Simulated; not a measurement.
# Is the response still linear at 0.35 V/Å? 2H-LaBr2 bilayer, AA

The dipole of a slab grows in proportion to a weak field along its normal. Does the weak-field slope carry to a strong field?

How it was computed: unnamed code, plane waves with PAW datasets (the program's set soft_2), PBE-D3(BJ); atoms held at their relaxed places, 18 Å of vacuum, dipole correction, cell area 14.40 Å², spin-polarised, 12×12 k-points, smearing 0.02585 eV. Without field the slab has a gap of 0.57 eV.

```tsv
run	field (V/Å)	dipole (e·Å)
run 1	−0.10	−0.08519
run 2	0.00	−0.00001
run 3	0.10	0.08519
run 4	0.35	?
```

Q: Estimate the withheld value from the rows shown.

A least-squares line through the 3 rows shown has slope 0.851900 and intercept −0.000003; no row lies more than 0.00001 e·Å off it. A perfect conductor with that slope would be 180.95 × 0.85190 / 14.40 = 10.70 Å thick. At 0.35 it gives 0.851900 × 0.35 + (−0.000003) = 0.29816 e·Å, beyond the rows fitted. Rounding and scatter of the rows alone allow about ±0.00002 e·Å there.

The run itself gives 0.31723 e·Å: a miss of +0.01907 e·Å. That is 6.4 % of the induced dipole, a departure from the straight line; meanwhile the gap has gone from 0.57 eV to 0.07 eV.

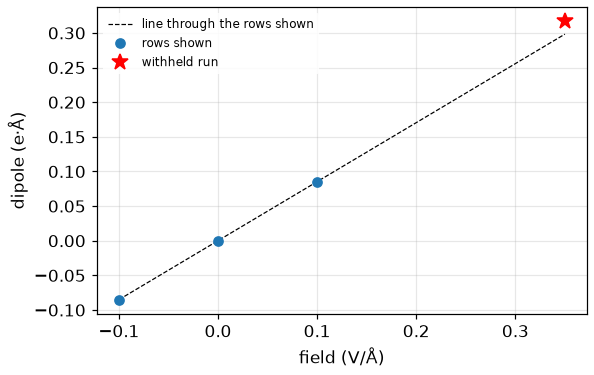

The fit and the withheld run.

Caveats: Ions are held, so this is the electronic response. Of the series that stay linear within 1 %, this collection keeps about one in seven, and it keeps all that bend. Spin-orbit coupling is left out, which changes the bands of elements this heavy.

Measured cost of this study's runs, whether or not they are used above (PBE-D3(BJ), spin-polarised, LaBr2, 6 atoms, k-mesh 12×12×1, cutoff 420 eV), all on 4 threads of Intel Xeon Platinum 8259CL at 2.50GHz (Skylake/Cascade Lake), shared host:

| run | runs | wall time |
| --- | --- | --- |
| cell relaxation | 1 | 6 min |
| SCF, bands and DOS | 2 | 67 to 73 s each |
| SCF and bands | 4 | 52 to 62 s each |
| relaxation of atoms | 2 | 75 to 77 s each |

[Logs are printed without paths, hosts, clocks, repeated set-up lines and the standing remarks that a program may print on its own settings, such as how far it seeks lower states.]
